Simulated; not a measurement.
# Bands of ZrSeS along high-symmetry lines

A single layer of ZrSeS with a hexagonal cell, 3.0 Å from its lowest to its highest nuclei, a = 3.665 Å in the plane. The plot shows bands taken from an LDA calculation by the program (a plane-wave cutoff of 420 eV and 6 × 6 × 1 k-points). Dots are the computed points. Zero is the top of the valence band.

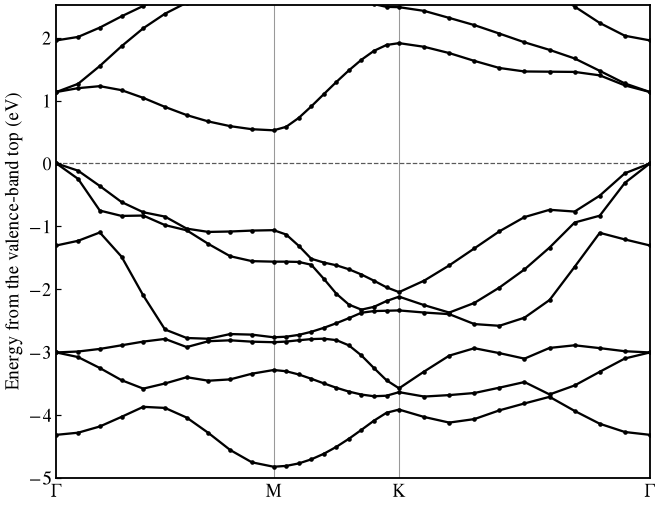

On the lines shown, the highest filled state is at Γ, the lowest empty one at M. The gap between them is 0.53 eV and indirect; the smallest vertical gap is 1.14 eV, at Γ. The top valence bands (6 of them) reach down to −4.8 eV. Gaps from LDA tend to fall short of measured ones, often by a third or more. The run leaves out spin–orbit coupling, which splits some of these bands by up to a few tenths of an eV.

| point | highest filled (eV) | lowest empty (eV) | difference (eV) |
| --- | --- | --- | --- |
| Γ | 0.00 | 1.14 | 1.14 |
| M | −1.06 | 0.53 | 1.59 |
| K | −2.05 | 1.91 | 3.96 |

Run time: 2.5 s on 8 threads of Arm Neoverse V1, shared host (SCF and bands, LDA, ZrSeS, 3 atoms, k-mesh 6×6×1, cutoff 420 eV).
